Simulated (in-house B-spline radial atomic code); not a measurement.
The chromium ion Cr³⁺; electrons: [Ar] 3d2 4d1 (high spin). The calculation used an in-house B-spline radial code at this level: non-relativistic PBE, spin-polarised, spherical fractional occupations, point nucleus, basis-set limit.

```
Z = 24
electrons = 21.0
configuration = [Ar] 3d2 4d1
hamiltonian = nr
method = pbe,pbe
spin_polarised = True
```

The run was one of a batch (task.json lists them), launched with:
```bash
python run_scf.py task.json out
```

Wanted: the electron density ρ(r) on a logarithmic scale.

The density falls from 9000 electrons/bohr³ at the inner end (r = 0.00083 bohr) to 0.001 at r = 4.22 bohr, a common measure of the size of an atom or ion. The highest occupied orbital, 4d up (⟨r⟩ = 3.34 bohr, −17.8 eV), is also the most diffuse and sets the fall-off far out: over the last part drawn ln ρ falls by 1.8 per bohr, against 2√(−2ε) = 2.3 for the pure exponential. At the nucleus d ln ρ/dr is −48 per bohr, near the cusp value −2Z = −48. The steps in the slope mark the shells; the radial density has its minima at 0.099, 0.50 and 2.7 bohr.

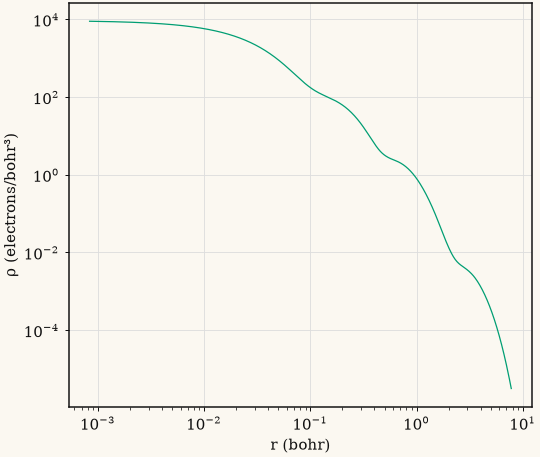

The calculation behind this needed 0.18 s (wall time) on one thread (processor not recorded).
